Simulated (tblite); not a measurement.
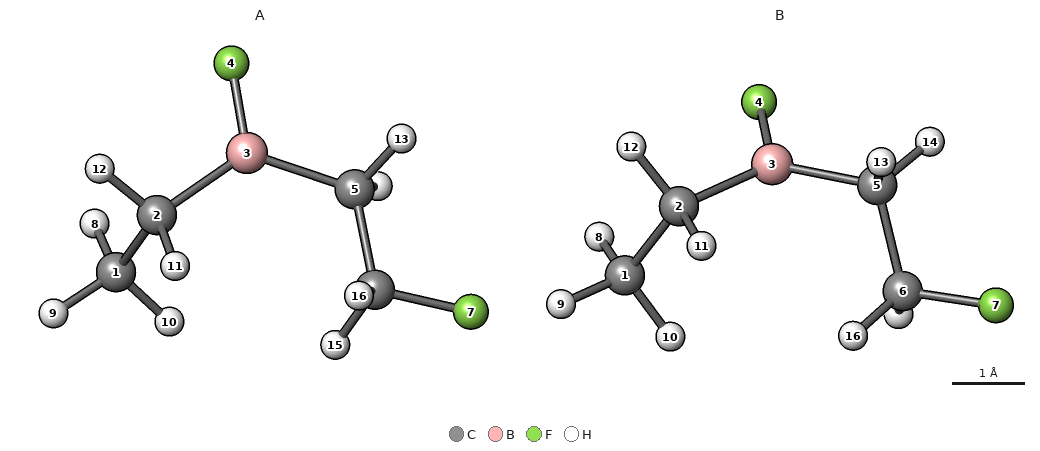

Two geometries of C₄H₉BF₂, drawn at one scale. One is the start of a relaxation, the other its converged end. Style: ball-and-stick. Shown face on.

These are results of tblite 0.8.0, GFN2-xTB geometry optimisation, gas phase, not measurements. 

Question: Which one is relaxed?

Answer: Structure A is the relaxed one. The atom that moves furthest after the best rigid fit is F4 (1.22 Å). Largest moves by element: F 1.22 Å, H 1.12 Å, B 0.36 Å, C 0.36 Å. Near-neighbour distances that change, for instance: B3–F4 1.463 → 1.324 Å, C2–H11 1.120 → 1.091 Å, C1–H8 1.110 → 1.087 Å, C1–C2 1.520 → 1.540 Å. Bond angles that change, for instance: B3–C5–C6 111.2° → 116.6°, C2–B3–C5 121.5° → 126.1°, F4–B3–C5 120.0° → 116.0°. Groups turn about B3–C5 by about 70°, C2–B3 by about 30°. The energy falls by 10.4 kcal/mol in 142 geometry steps. The run took 0.57 s on 1 thread of Arm Neoverse V2, with other jobs on the host.
